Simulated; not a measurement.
# Scatterers in a linear Sn chain, part 4 of 6

Wanted: T(E), conductance and thermopower of the chain with each of a few defects.

DFT PBE, plane waves, PAW; relaxation of a chain's period (the session's first sound run).

So far, conductance of the junction (G₀): step 5 (transmission, 14 atoms, spin none, defect HH set into the …) 0.360. Also channels at the energy nearest the Fermi level, one spin: step 3 (the perfect wire) 3.

## 7. Relaxing the junction, 12 atoms, spin collinear, defect one Sn replaced by Ti

This step: DFT PBE, plane waves, PAW; relaxation of a junction in a chain, ends held.

System of this step: linear Sn chain, one Sn replaced by Ti. The cell holds 12 atoms: 11 Sn and 1 Ti. Cell: a = 7.500 Å, b = 7.500 Å, c = 33.827 Å, α = 90.0°, β = 90.0°, γ = 90.0°. Regions: held atoms, 7 atoms (7 Sn); free atoms, 5 atoms (4 Sn and 1 Ti). Vacuum lies along a and b. The structure's axis is c.

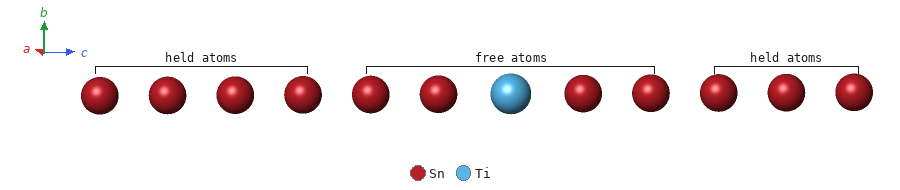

The cell of this step (tin red, titanium blue).

5 atoms at the defect are free to relax, while 7 stay where the perfect chain has them, so that the ends still repeat as a lead.

Input file input.yaml:

```yaml
crystal:
  lattice:
    - [7.5, 0.0, 0.0]
    - [0.0, 7.5, 0.0]
    - [0.0, 0.0, 33.8273346008]
  atoms:
    - { symbol: Sn, position: [0.5, 0.5, 0.0] }
    - { symbol: Sn, position: [0.5, 0.5, 0.082402134] }
    - { symbol: Sn, position: [0.5, 0.5, 0.164804267] }
    - { symbol: Sn, position: [0.5, 0.5, 0.247206401] }
    - { symbol: Sn, position: [0.5, 0.5, 0.329608535] }
    - { symbol: Sn, position: [0.5, 0.5, 0.412010669] }
    - { symbol: Ti, position: [0.5, 0.5, 0.5], spin: 2.0 }
    - { symbol: Sn, position: [0.5, 0.5, 0.587989331] }
    - { symbol: Sn, position: [0.5, 0.5, 0.670391465] }
    - { symbol: Sn, position: [0.5, 0.5, 0.752793599] }
    - { symbol: Sn, position: [0.5, 0.5, 0.835195733] }
    - { symbol: Sn, position: [0.5, 0.5, 0.917597866] }
magnetization:
  spin_polarized: true
kpoints:
  mp_grid: { grid: [1, 1, 2] }
scf:
  occupations: { method: fermi_dirac, width: 0.05 }
hamiltonian:
  xc: pbe
relax:
  constraints: [{ sites: [0, 1, 2, 3, 9, 10, 11] }]
  f_tol: 0.03
  max_steps: 40
```

Started as:

```sh
$ dft run input.yaml --threads 4 --pin off --max-ram 8192MiB --backend cpu --events-out ev --progress --plain --runs-dir out
```

Numbers of over 12 decimals in the logs are rounded to 6 here.

What it wrote:

```text
[...]
Crystal: 12 atoms, lattice volume = 1902.788 Å³
Basis set: ecut = 420 eV, 37249 PW (Γ), exchange–correlation on 108×108×480 points (8 copies of the dense FFT grid, shifted against one another)
Bands: 101, of which v1, the nominal top of the filled ones, is band 83 counted from 1 (82 counted from 0)
Symmetry: 16 space group operations
[...]
k-points: 2
[...]
Starting moments: Σ|m| = 2 μB on 1 of 12 sites
[...]
SCF iter   1: F=—  HF=-68747.744095 eV  |F-HF|=—  |Δ(HF+E_count)|=         —  Δρ=4.63e-3 (↑4.63e-3 ↓4.20e-3)  dr2=5.81e0  dr2_m=2.62e-2  M=2.056 μB ∫|m|=2.566 μB  β_m=0.30  ethr=3.10e-3  ⟨swp⟩=7.5  Hψ=1806  notcnv=0
[...]
SCF iter  15: F=-68747.423800 eV  HF=-68747.423801 eV  |F-HF|=1.74e-7  |Δ(HF+E_count)|=   5.34e-6  Δρ=4.13e-6 (↑4.13e-6 ↓2.36e-6)  dr2=5.71e-7  dr2_m=1.34e-7  M=4.055 μB ∫|m|=7.009 μB  ethr=3.28e-9  ⟨swp⟩=3.0  Hψ=1277  notcnv=0
SCF 1 converged in 15 iterations: F = -68747.423800 eV  dr2 = 5.71e-7
[...]
relax step   1: F+E_penalty+E_count = -68747.42380047 eV  Δ(F+E_penalty+E_count) = +0.000e0 eV  max|allowed force component| = 5.246e-1 eV/Å  Δτ_max = 0.0000 Å  (15 SCF iters, dr2 threshold 2.25e-5 eV, accepted)
[...]
Starting moments: Σ|m| = 2 μB on 1 of 12 sites; this step starts from the density that it was given
[...]
SCF iter   1: F=—  HF=-68747.486015 eV  |F-HF|=—  |Δ(HF+E_count)|=         —  Δρ=8.01e-4 (↑5.85e-4 ↓8.01e-4)  dr2=2.02e-1  dr2_m=1.47e-3  M=4.063 μB ∫|m|=6.986 μB  β_m=0.30  ethr=1.21e-4  ⟨swp⟩=2.0  Hψ=1346  notcnv=0  defer=8
[...]
spin=Collinear: Resta preconditioning applied to the charge; magnetization (m = ρ↑ − ρ↓) channel mixes plain (no charge-response kernel on spin).
SCF iter   2: F=—  HF=-68747.555339 eV  |F-HF|=—  |Δ(HF+E_count)|=   6.93e-2  Δρ=1.60e-3 (↑1.60e-3 ↓6.86e-4)  dr2=2.82e0  dr2_m=9.33e-3  M=3.968 μB ∫|m|=6.743 μB  β_m=0.10  ethr=1.21e-4  ⟨swp⟩=4.0  Hψ=531  notcnv=0  defer=11  recentre
[...]
SCF iter  15: F=-68747.495365 eV  HF=-68747.495366 eV  |F-HF|=1.17e-7  |Δ(HF+E_count)|=   2.73e-8  Δρ=1.70e-6 (↑1.70e-6 ↓1.19e-6)  dr2=2.35e-7  dr2_m=2.93e-8  M=4.020 μB ∫|m|=6.955 μB  ethr=3.17e-9  ⟨swp⟩=3.2  Hψ=831  notcnv=0
SCF 2 converged in 15 iterations: F = -68747.495365 eV  dr2 = 2.35e-7
relax step   2: F+E_penalty+E_count = -68747.49536545 eV  Δ(F+E_penalty+E_count) = -7.156e-2 eV  max|allowed force component| = 1.415e-1 eV/Å  Δτ_max = 0.0989 Å  (15 SCF iters, dr2 threshold 1.72e-5 eV, accepted)
SCF iter   1: F=—  HF=-68747.503951 eV  |F-HF|=—  |Δ(HF+E_count)|=         —  Δρ=4.00e-4 (↑3.47e-4 ↓4.00e-4)  dr2=4.25e-2  dr2_m=4.78e-4  M=4.028 μB ∫|m|=6.965 μB  β_m=0.65  ethr=3.45e-4  ⟨swp⟩=4.8  Hψ=736  notcnv=0  defer=11
[...]
SCF iter  13: F=-68747.505583 eV  HF=-68747.505584 eV  |F-HF|=2.08e-7  |Δ(HF+E_count)|=   4.62e-8  Δρ=1.34e-6 (↑1.34e-6 ↓7.62e-7)  dr2=2.53e-7  dr2_m=1.33e-8  M=3.997 μB ∫|m|=6.978 μB  ethr=7.54e-10  ⟨swp⟩=3.0  Hψ=957  notcnv=0
SCF 3 converged in 13 iterations: F = -68747.505583 eV  dr2 = 2.53e-7
relax step   3: F+E_penalty+E_count = -68747.50558346 eV  Δ(F+E_penalty+E_count) = -1.022e-2 eV  max|allowed force component| = 3.863e-2 eV/Å  Δτ_max = 0.0476 Å  (13 SCF iters, dr2 threshold 1.25e-6 eV, accepted)
SCF iter   1: F=—  HF=-68747.506081 eV  |F-HF|=—  |Δ(HF+E_count)|=         —  Δρ=7.99e-5 (↑5.35e-5 ↓7.99e-5)  dr2=1.98e-3  dr2_m=2.03e-5  M=3.997 μB ∫|m|=6.972 μB  β_m=0.65  ethr=7.52e-6  ⟨swp⟩=2.2  Hψ=667  notcnv=0  defer=12
[...]
SCF iter  14: F=-68747.505919 eV  HF=-68747.505919 eV  |F-HF|=6.17e-8  |Δ(HF+E_count)|=  4.07e-10  Δρ=4.41e-7 (↑4.41e-7 ↓1.82e-7)  dr2=6.42e-8  dr2_m=9.75e-10  M=3.989 μB ∫|m|=6.960 μB  ethr=6.02e-11  ⟨swp⟩=1.2  Hψ=825  notcnv=0
SCF 4 converged in 14 iterations: F = -68747.505919 eV  dr2 = 6.42e-8
relax step   4: F+E_penalty+E_count = -68747.50591862 eV  Δ(F+E_penalty+E_count) = -3.352e-4 eV  max|allowed force component| = 1.783e-3 eV/Å  Δτ_max = 0.0099 Å  (14 SCF iters, accepted)
SCF converged after 14 iterations
Magnetization: 3.9887 μB (84.9944 up, 81.0056 down)
Absolute magnetization: 7.0005 μB (∫|ρ↑−ρ↓|, with the PAW one-centre terms)
[...]
Per-site moments (μB) at R_I (Å): [(0.138894, 1.149821), (-0.072101, 1.149821), (0.044708, 1.149821), (0.117393, 1.149821), (-0.122532, 1.128759), (0.136062, 1.128759), (1.969121, 1.184317), (0.136062, 1.128759), (-0.122532, 1.128759), (0.117393, 1.149821), (0.044708, 1.149821), (-0.072101, 1.149821)]
Free energy (F): -68747.505919 eV
[...]
Internal energy: -68747.417665 eV  (E = F + TS)
E sigma→0 (E₀):  -68747.461792 eV
Entropy (-TS):   -0.088253 eV (-7.354 meV/atom)
Fermi energy:    -1.770245 eV
[...]
--- Forces (eV/Å), atoms counted from 1 ---
  atom   1  Sn    -0.00000000    -0.00000000     0.00000000
  atom   2  Sn    -0.00000000     0.00000000    -0.07056775
  atom   3  Sn    -0.00000000     0.00000000    -0.10079965
  atom   4  Sn     0.00000000    -0.00000000     0.47748937
  atom   5  Sn     0.00000000     0.00000000     0.00013223
  atom   6  Sn     0.00000000     0.00000000     0.00178327
  atom   7  Ti     0.00000000     0.00000000     0.00000000
  atom   8  Sn     0.00000000    -0.00000000    -0.00178327
  atom   9  Sn     0.00000000    -0.00000000    -0.00013223
  atom  10  Sn     0.00000000     0.00000000    -0.47748937
  atom  11  Sn    -0.00000000     0.00000000     0.10079965
  atom  12  Sn    -0.00000000     0.00000000     0.07056775
  max |Σ_I F_I| component: 4.16e-17 eV/Å
--- Relaxed structure (4 steps of the walk, 4 accepted, 0 SCFs on fresh bases) ---
  F+E_penalty+E_count = -68747.50591862 eV   max|allowed force component| = 1.783e-3 eV/Å
  atoms:
    - { symbol: Sn, position: [0.5, 0.5, 0.0] }
    - { symbol: Sn, position: [0.5, 0.5, 0.082402134] }
    - { symbol: Sn, position: [0.5, 0.5, 0.164804267] }
    - { symbol: Sn, position: [0.5, 0.5, 0.247206401] }
    - { symbol: Sn, position: [0.5, 0.5, 0.334233] }
    - { symbol: Sn, position: [0.5, 0.5, 0.415126] }
    - { symbol: Ti, position: [0.5, 0.5, 0.500000] }
    - { symbol: Sn, position: [0.5, 0.5, 0.584874] }
    - { symbol: Sn, position: [0.5, 0.5, 0.665767] }
    - { symbol: Sn, position: [0.5, 0.5, 0.752794] }
    - { symbol: Sn, position: [0.5, 0.5, 0.835195733] }
    - { symbol: Sn, position: [0.5, 0.5, 0.917598] }
```

Elapsed: 55 s, on 4 threads of AMD EPYC 9B14 (Zen 4), shared host; peak memory 3.6 GiB; 3.3 min of CPU time.

Relaxation path:

```
step  energy less that of the first step (eV)  largest force component (eV/Å)
   1                                   0.0000                          0.5246
   2                                  -0.0716                          0.1415
   3                                  -0.0818                          0.0386
   4                                  -0.0821                          0.0018
```

The run keeps the 16 symmetry operations that it works with, so distortions that break them were not tested.

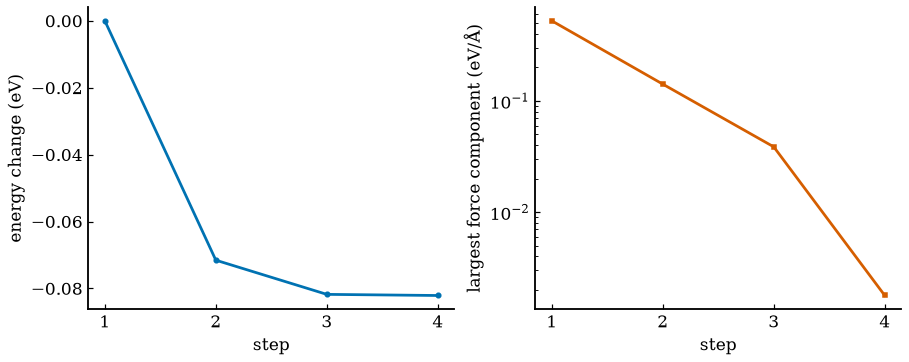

Energy and largest force along the relaxation.

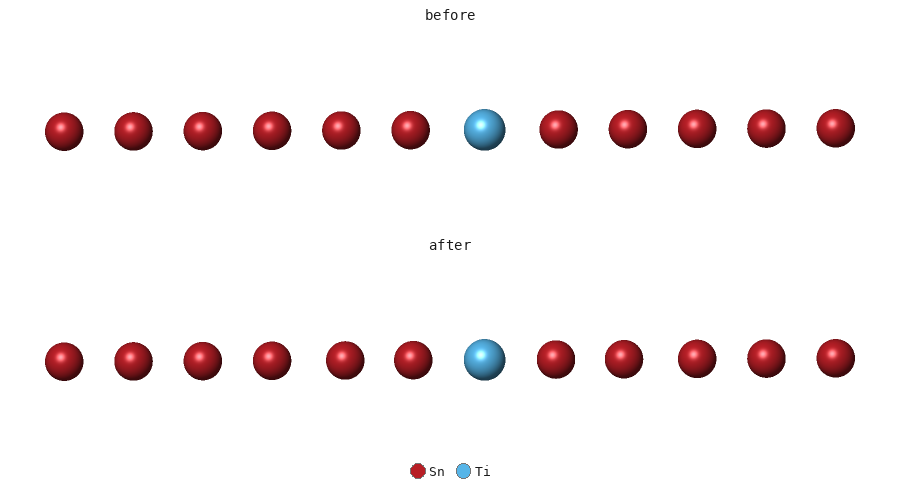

The structure before and after the relaxation, drawn at the same scale.

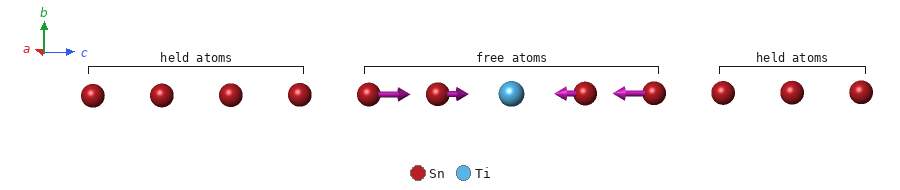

Displacements in the relaxation, exaggerated; the longest in the cell stands for 0.16 Å.

The atoms that moved most (Å):

```
atom     dx     dy      dz  length
 Sn9  0.000  0.000  -0.156   0.156
 Sn5  0.000  0.000   0.156   0.156
 Sn8  0.000  0.000  -0.105   0.105
 Sn6  0.000  0.000   0.105   0.105
```

Final coordinates:

```cif
data_structure
_symmetry_space_group_name_H-M 'P 1'
_symmetry_Int_Tables_number 1
_cell_length_a 7.5000
_cell_length_b 7.5000
_cell_length_c 33.8273
_cell_angle_alpha 90.000
_cell_angle_beta 90.000
_cell_angle_gamma 90.000
_cell_volume 1902.79
loop_
_atom_site_label
_atom_site_type_symbol
_atom_site_fract_x
_atom_site_fract_y
_atom_site_fract_z
_atom_site_occupancy
Sn1 Sn 0.50000 0.50000 0.00000 1
Sn2 Sn 0.50000 0.50000 0.08240 1
Sn3 Sn 0.50000 0.50000 0.16480 1
Sn4 Sn 0.50000 0.50000 0.24721 1
Sn5 Sn 0.50000 0.50000 0.33423 1
Sn6 Sn 0.50000 0.50000 0.41513 1
Ti7 Ti 0.50000 0.50000 0.50000 1
Sn8 Sn 0.50000 0.50000 0.58487 1
Sn9 Sn 0.50000 0.50000 0.66577 1
Sn10 Sn 0.50000 0.50000 0.75279 1
Sn11 Sn 0.50000 0.50000 0.83520 1
Sn12 Sn 0.50000 0.50000 0.91760 1
```

This step gave:

```yaml
energy_at_zero_smearing: -68747.4618 eV
total_moment: 3.989 μB
absolute_moment: 7.001 μB
```

Site moment by atom:

```
atom  site moment (μB)
 Sn1              0.14
 Sn2             -0.07
 Sn3              0.04
 Sn4              0.12
 Sn5             -0.12
 Sn6              0.14
 Ti7              1.97
 Sn8              0.14
 Sn9             -0.12
Sn10              0.12
Sn11              0.04
Sn12             -0.07
```

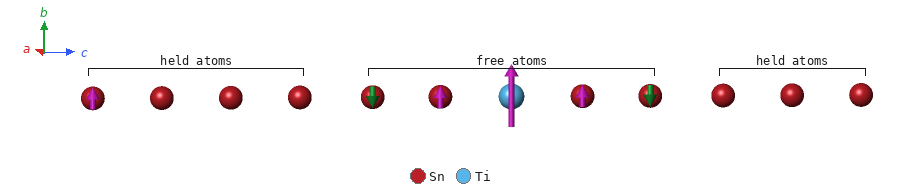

Site moment as arrows, the longest 1.97 μB. Up and down stand for the sign. Arrows give size and sign along the axis of quantisation, drawn up and down the page. Each arrow also spans its atom, so small moments look longer than they are. The two directions have two colours.

The largest force component on a free atom ends at 0.002 eV/Å, under the limit of 0.03. Ti ends nearest to Sn at 2.87 Å and Sn at 2.87 Å; its sphere holds +1.97 μB.

(Continued in part 5 of 6.)

[Logs are printed without paths, hosts, clocks, repeated set-up lines and the standing remarks that a program may print on its own settings, such as how far it seeks lower states.]

[Hosts, paths, dates, database ids (printed as entryN), source tags and the programs' standing remarks are cut or masked in the printed files.]
